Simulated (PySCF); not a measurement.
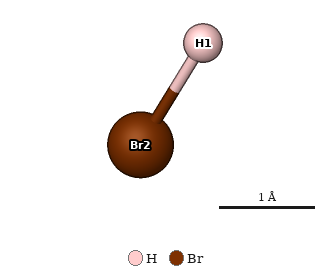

**Figure 1.** The structure (ball-and-stick view, seen at an oblique angle; atoms are numbered from 1 in the order of the input).

## HBr: single-point calculation

System: HBr.
Method: RHF-MP2, frozen core/def2-QZVPP, density fitting (PySCF 2.14.0).

The geometry comes from this level: PBE0-D4/def2-TZVP.

## Input
```python
import json, numpy as np
from pyscf import gto, scf, dft, mp, cc
EV, BOHR = 27.211386245988, 0.529177210903
mol = gto.M(atom="""
H 1.531506 -1.198107 -1.438223
Br 1.060052 -1.659950 -0.180255
""", basis="def2-qzvpp", charge=0, spin=0, max_memory=8670, verbose=0)
def mean_field(mol, dm=None):
    mf = scf.RHF(mol).density_fit()
    mf.conv_tol = 1e-9
    mf.kernel(dm0=dm)
    if not mf.converged: mf = mf.newton().run(mf.mo_coeff, mf.mo_occ)
    assert mf.converged
    return mf
def d4(mol):
    return 0.0, np.zeros((2, 3))
def energy_and_gradient(mol, dm=None):
    mf = mean_field(mol, dm); e, g = d4(mol)
    return mf, (mf.e_tot + e) * EV, (mf.nuc_grad_method().kernel()[:2] + g) * EV / BOHR
out = {}
mf = mean_field(mol); frozen = 9
print(f"Hartree-Fock energy {mf.e_tot * EV:.6f} eV")
m2 = mp.MP2(mf, frozen=frozen or None).run()
out.update(reference=mf.e_tot * EV, same_spin=m2.e_corr_ss * EV, opposite_spin=m2.e_corr_os * EV, energy=m2.e_tot * EV, converged=True, frozen=frozen)
print(f"MP2 correlation {m2.e_corr * EV:.6f} eV")
out['s2'] = mf.spin_square()[0]; out['nelec'] = mol.nelec
print(f"Total energy {out['energy']:.6f} eV, <S^2> {out['s2']:.4f}")
json.dump(out, open("out.json", "w"), default=float)
```

Launch command:
```bash
OMP_NUM_THREADS=4 python run.py
```

## The program's output
```
Hartree-Fock energy -70016.293025 eV
MP2 correlation -16.566947 eV
Total energy -70032.859972 eV, <S^2> 0.0000
```

## Results in brief

- outcome: converged
- total energy: −70032.8600 eV
- mean-field energy: −70016.2930 eV
- hardware: 4 threads of AMD EPYC, 31 GiB of memory available, shared host
- peak memory: 0.14 GiB

Cost: the MP2/def2-QZVPP run behind this (2 atoms in its input) needed 0.5 s (wall time) on 4 threads of AMD EPYC 9R45. The machine was shared, so the time is rough.
